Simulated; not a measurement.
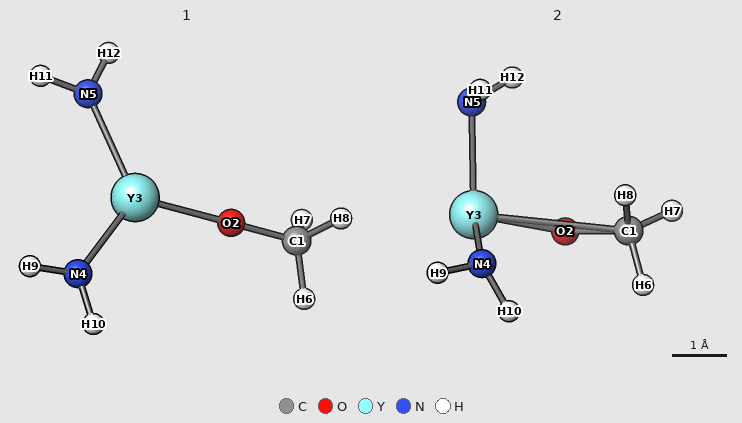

Two geometries of CH7N2OY, drawn at one scale. One is the start of a relaxation, the other its converged end. The picture is a ball-and-stick view, seen at a tilt.

All numbers below come from RKS PBE0-D4/def2-TZVP. (force threshold 0.005 eV/Å; at most 150 steps)

Question: Which one is relaxed?

Answer: Structure 1 is the relaxed one. The start comes from GFN2-xTB. Over 15 accepted moves (16 points after the start) the energy falls by 0.871 eV. Largest force component: 1.3 eV/Å at the start, 0.0027 eV/Å at the end. The line search rejected the trial step at point 13 of the run, counted from 0. The atom that moves furthest after the best rigid fit is H8 (1.80 Å). By element the largest moves are H 1.80 Å, O 1.20 Å, Y 1.10 Å, C 0.82 Å, N 0.66 Å. Near-neighbour distances that change, for instance: C1–Y3 2.917 → 3.411 Å, O2–Y3 1.964 → 2.027 Å, Y3–N4 2.135 → 2.157 Å, C1–H8 1.111 → 1.098 Å. Among the angles between lasting bonds that change: C1–O2–Y3 119.5° → 179.6°, O2–Y3–N5 104.0° → 120.6°, Y3–N5–H11 111.0° → 126.7°.

Run time: a run of the PBE0-D4/def2-TZVP relaxation behind this (12 atoms in its input) took 3.3 min on 4 threads of AMD EPYC. Command: `dft run in.yaml --threads 4 --pin off --events-out ev --progress --plain --max-ram 10444MiB`. The host was shared with other jobs. The program was a development build.
